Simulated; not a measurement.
# C6H12 (SMILES C/C=C\C(C)C) at BLYP/6-31G(d) (spherical functions)

Aim: the vertical ionisation energy of C6H12 at BLYP/6-31G* (spherical functions), from 2 runs. 

The results are computed with an electronic-structure code.

29 further runs of the same task are left out: 29 set aside as unsound or not needed. Runs told in other sessions of the task aren't counted.

## 1. Starting point

C6H12 has 18 atoms, charge 0, and is taken as a singlet. SMILES: `C/C=C\C(C)C`. The coordinates come from a PBE0-D4/def2-TZVP relaxation. This is one conformer, not always the lowest.

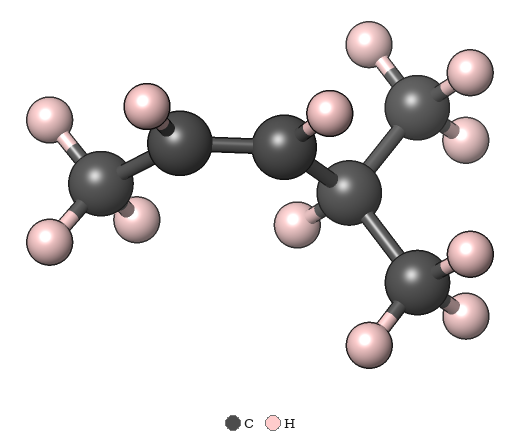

Viewed from a chosen angle; carbon dark grey, hydrogen pink.

## 2. The energy at BLYP/6-31G(d) (spherical functions)

molecule.yaml reads:

```yaml
crystal:
  periodic: [false, false, false]
  atoms:
    - symbol: C
      position_ang: [1.246440, -1.936650, -0.997750]
    - symbol: C
      position_ang: [1.663220, -0.680150, -0.310810]
    - symbol: C
      position_ang: [0.880010, 0.277490, 0.176940]
    - symbol: C
      position_ang: [-0.615120, 0.345760, 0.164700]
    - symbol: C
      position_ang: [-1.082920, 1.569170, -0.619110]
    - symbol: C
      position_ang: [-1.155190, 0.380110, 1.591960]
    - symbol: H
      position_ang: [1.670340, -1.985420, -2.005930]
    - symbol: H
      position_ang: [0.164380, -2.034520, -1.084530]
    - symbol: H
      position_ang: [1.621320, -2.813910, -0.460770]
    - symbol: H
      position_ang: [2.737830, -0.546660, -0.204310]
    - symbol: H
      position_ang: [1.364960, 1.131200, 0.650620]
    - symbol: H
      position_ang: [-1.014530, -0.545910, -0.327910]
    - symbol: H
      position_ang: [-2.174290, 1.634770, -0.627320]
    - symbol: H
      position_ang: [-0.697160, 2.487970, -0.166630]
    - symbol: H
      position_ang: [-0.733000, 1.534310, -1.652960]
    - symbol: H
      position_ang: [-0.771760, 1.253440, 2.128650]
    - symbol: H
      position_ang: [-0.857590, -0.510650, 2.149170]
    - symbol: H
      position_ang: [-2.246940, 0.439640, 1.595970]
basis:
  gaussian: {orbitals: 6-31G_st_-spherical.json}
magnetization: {spin_polarized: false}
hamiltonian: {xc: {name: BLYP}}
accuracy: high
output: {orbitals: {seedname: orbitals}}
```

The basis set 6-31G* is read from a file made from the Basis Set Exchange's data (not shown).

Command:

```bash
$ dft run molecule.yaml --threads 1 --pin off --max-ram 3480MiB --events-out events.jsonl --progress --plain --runs-dir runs
```

What it wrote:

```text
Warning: RAYON_NUM_THREADS=1 ignored (pool sized by the plan → 1); use --threads N
Functional definition: BLYP
  name "BLYP"
  parameter beta = 0.0042
  parameter a = 0.04918
  parameter b = 0.132
  parameter c = 0.2533
  parameter d = 0.349
  exchange = b88_x(beta = beta)
  correlation = lyp_c(a = a, b = b, c = c, d = d)
2809 factors; integrals over basis functions are off by at most 3.1e-9 eV
mean field evaluation 1: about -6397.2809 eV, gradient 7.8e1 eV
mean field evaluation 2: about -6379.8132 eV, gradient 1.1e2 eV
mean field evaluation 4: about -6412.9564 eV, gradient 1.1e1 eV
mean field evaluation 8: about -6413.2380 eV, gradient 1.3e-1 eV
mean field evaluation 16: about -6413.2381 eV, gradient 1.3e-5 eV
mean field -6413.23805955 eV, -235.6821516395 hartree, gradient 6.6e-8 eV, S^2 0.000000; 0 other end points of the search recorded, 0 dependent functions left out
reference -6413.23811950 eV, -235.6821538428 hartree; 24, 24 occupied and 84, 84 virtual orbitals, 2809 factors
Total energy: -6413.23811950 eV, -235.6821538428 hartree
```

Wall time 14 s (1 thread of Arm Neoverse V1, shared host); peak memory 0.37 GiB.

## 3. The doublet cation, same level

molecule.yaml: that of step 2 with these lines changed.

```diff
@@ -40,6 +40,12 @@
 basis:
-  gaussian: {orbitals: 6-31G_st_-spherical.json}
-magnetization: {spin_polarized: false}
-hamiltonian: {xc: {name: BLYP}}
+  gaussian:
+    orbitals: 6-31G_st_-spherical.json
+total_charge: 1
+magnetization:
+  spin_polarized: true
+  initial_magnetization: 1
+hamiltonian:
+  xc: {name: BLYP}
 accuracy: high
-output: {orbitals: {seedname: orbitals}}
+output:
+  orbitals: {seedname: orbitals}
```

The basis set 6-31G* is read from a file made from the Basis Set Exchange's data (not shown).

Command:

```bash
$ dft run molecule.yaml --threads 1 --pin off --max-ram 3480MiB --events-out events.jsonl --progress --plain --runs-dir runs
```

What it wrote:

```text
Warning: RAYON_NUM_THREADS=1 ignored (pool sized by the plan → 1); use --threads N
Functional definition: BLYP
  name "BLYP"
  parameter beta = 0.0042
  parameter a = 0.04918
  parameter b = 0.132
  parameter c = 0.2533
  parameter d = 0.349
  exchange = b88_x(beta = beta)
  correlation = lyp_c(a = a, b = b, c = c, d = d)
2809 factors; integrals over basis functions are off by at most 3.1e-9 eV
mean field evaluation 1: about -6384.1521 eV, gradient 6.3e1 eV
mean field evaluation 2: about -6347.1836 eV, gradient 9.9e1 eV
mean field evaluation 4: about -6404.6675 eV, gradient 4.8e0 eV
mean field evaluation 8: about -6404.7694 eV, gradient 1.4e-1 eV
mean field evaluation 16: about -6404.7695 eV, gradient 1.5e-4 eV
mean field evaluation 32: about -6403.6091 eV, gradient 3.1e0 eV
mean field -6404.76951018 eV, -235.3709381905 hartree, gradient 6.2e-8 eV, S^2 0.751342; 3 other end points of the search recorded, 0 dependent functions left out
reference -6404.76956449 eV, -235.3709401862 hartree; 24, 23 occupied and 84, 85 virtual orbitals, 2809 factors
Total energy: -6404.76956449 eV, -235.3709401862 hartree
```

Wall time 27 s (1 thread of Arm Neoverse V1, shared host); peak memory 0.47 GiB.

## 4. Outcome

Level: BLYP/6-31G* (spherical functions).

| quantity | value |
| --- | --- |
| singlet C6H12: total energy | -235.68215 Eh |
| singlet C6H12: HOMO energy | -5.28 eV |
| singlet C6H12: LUMO energy | 0.34 eV |
| singlet C6H12: HOMO–LUMO gap | 5.62 eV |
| doublet cation: total energy | -235.37094 Eh |
| doublet cation: HOMO energy (highest over α and β) | -12.39 eV |
| doublet cation: LUMO energy (lowest over α and β) | -11.54 eV |
| doublet cation: ⟨S²⟩ | 0.751 |
| vertical ionisation energy (to the doublet cation) | 8.469 eV |

What this shows: The vertical ionisation energy comes to 8.47 eV (817 kJ/mol). −ε(HOMO) before ionisation, 5.28 eV, is 3.19 eV below this ionisation energy.
